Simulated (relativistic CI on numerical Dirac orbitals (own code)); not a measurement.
```
atom Rh  Z=45  charge=2  electrons=43
nucleus A=103  rms_radius_fm=4.4945
hamiltonian dirac-coulomb  breit=on  qed=on  c_scale=1
orbitals kli  potential=per-configuration
slater_scale 1
correlation none
mixing on
configurations
  [Kr] 4d7
  [Ne] 3s2 3p5 3d10 4s2 4p6 4d8
end
absorption M2,3 T=10 lorentz=3.0 gauss=0.4
crystal_field Oh 10Dq=4700
```

Multiplet model: relativistic Dirac–Coulomb–Breit theory, one configuration a step, Slater integrals scaled by 1, 10 K, Voigt broadening (Lorentzian 3 eV, Gaussian 0.4 eV full widths), computed with a radial Dirac CI code.

The M₂,₃ X-ray absorption spectrum that results, with the strongest transitions as sticks:

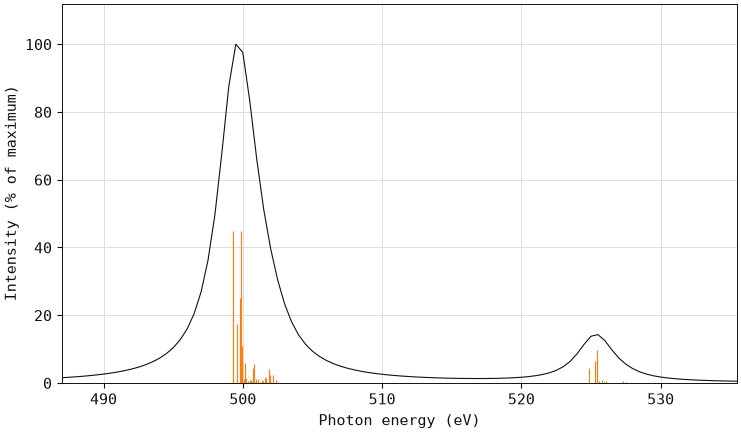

The main maxima lie at 499.7 eV (100) and 525.4 eV (14), heights in % of the largest; the centroid is at 502.8 eV. The lower edge holds 0.88 of the intensity (branching ratio, edges parted at 514 eV), and the core spin-orbit splitting of the orbitals is 25.3 eV. The ground state has S = 1.49.

Caveat: free-ion energies, so absolute edge positions are off by a few eV from solids.
